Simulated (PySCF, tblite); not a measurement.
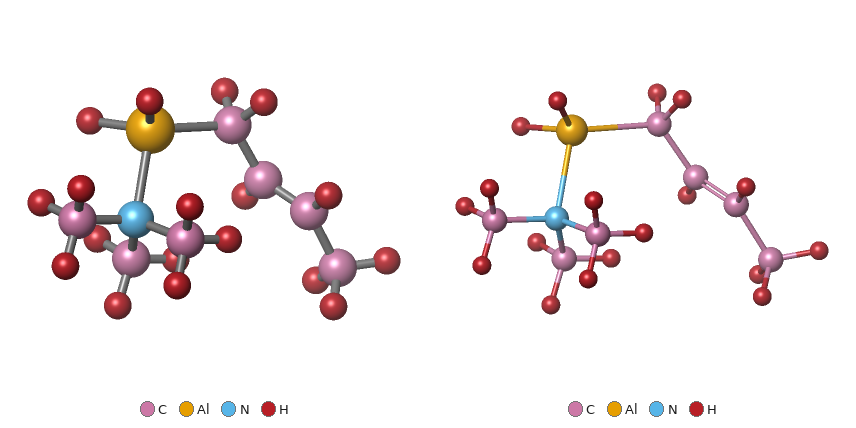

The same structure drawn twice, from different directions.

The computed structure is the end point of a GFN2-xTB optimisation. A GFN2-xTB frequency run at this geometry shows a minimum.

Give the formula.

Answer. C₇H₁₈AlN, 27 atoms: 7 carbon, 18 hydrogen, 1 aluminium and 1 nitrogen.

Give a SMILES string for it.

Answer. C/C=C/[CH2][AlH2-][N+](C)(C)C

Name some functional groups or characteristic bonds that it holds.

Answer. Among them: alkene.

More results for the same structure follow; atom numbers are the same in all pictures, views and colours differ.

### Geometry

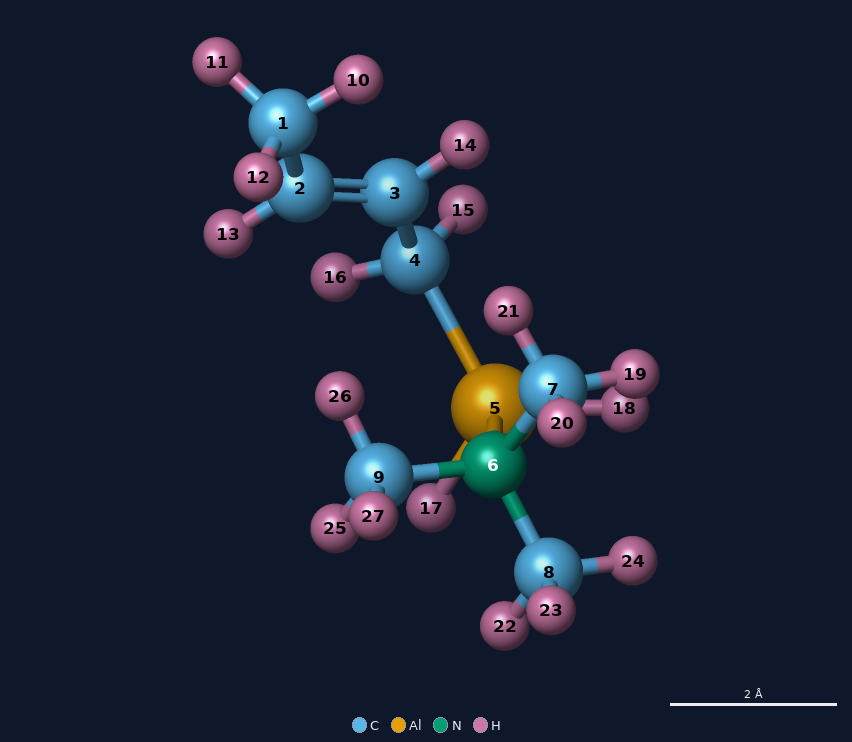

A GFN2-xTB frequency run at this geometry shows a minimum.

Give the bond lengths. Leave out bonds to hydrogen.

```
  bond  length (Å)
 C1–C2       1.496
 C2–C3       1.329
 C3–C4       1.485
C4–Al5       2.029
Al5–N6       2.061
 N6–C7       1.454
 N6–C8       1.455
 N6–C9       1.454
```

### Electronic properties

A GFN2-xTB frequency run at this geometry shows a minimum. Method: PBE0/pcSseg-1, gas phase (PySCF 2.14.0).

Computed properties:

- dipole moment: 4.44 D
- HOMO energy (Kohn–Sham orbital): −5.92 eV
- LUMO energy (Kohn–Sham orbital): 0.66 eV
- HOMO–LUMO gap: 6.58 eV

### NMR shielding

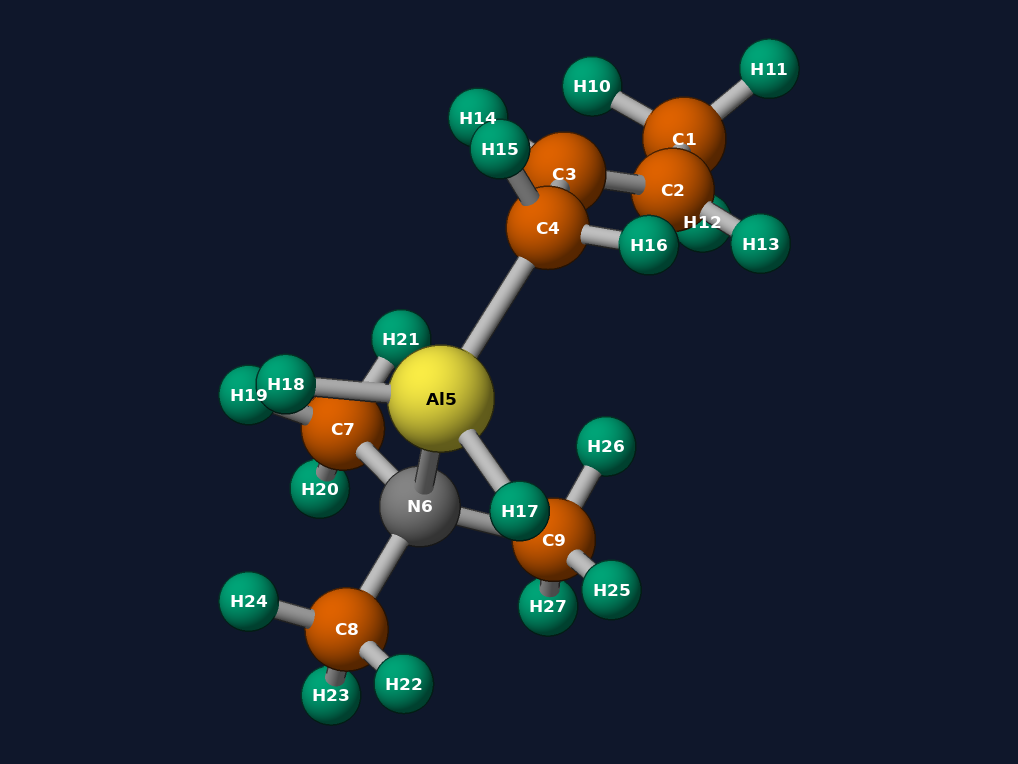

A GFN2-xTB frequency run at this geometry shows a minimum. Properties computed with GIAO PBE0/pcSseg-1 NMR shielding, non-relativistic, gas phase (PySCF 2.14.0). Principal shieldings σ11 ≤ σ22 ≤ σ33, span Ω = σ33 − σ11, skew κ = 3(σiso − σ22)/Ω.

Give the shielding tensors of the N atoms.

| atom | σ11 | σ22 | σ33 | σiso | Ω | κ |
| --- | --- | --- | --- | --- | --- | --- |
| N6 | 205.7 | 232.5 | 240.6 | 226.3 | 34.9 | −0.53 |

Shieldings and span in ppm.

### Quadrupole coupling

A GFN2-xTB frequency run at this geometry shows a minimum. Electric field gradients from the ground-state density, PBE0/pcSseg-1 (PySCF 2.14.0), non-relativistic apart from any core potentials.

Give the largest field-gradient component, the quadrupole coupling constant and the asymmetry for 27Al at Al5 (Q = 146.6 mb), 14N at N6 (Q = 20.44 mb), 2H at H10 (Q = 2.86 mb), 2H at H11 (Q = 2.86 mb), 2H at H12 (Q = 2.86 mb), 2H at H13 (Q = 2.86 mb).

```
atom  V_zz (a.u.)  e²qQ/h (MHz)     η
 Al5        0.804          27.7  0.18
  N6       −0.822         −3.95  0.00
 H10        0.315         0.211  0.02
 H11        0.311         0.209  0.02
 H12        0.309         0.208  0.02
 H13        0.325         0.218  0.07
```

The geometry is semi-empirical. Around Al such bond lengths and angles can be off by a tenth of an ångström or more and by several degrees, and values that hang on the shape move with them.

Wall time with 27 atoms in the input: PBE0/pcSseg-1 NMR shielding in PySCF, 70 s, on one thread of Arm Neoverse V2. Time covers all that its run computed. The hosts were shared with other jobs.
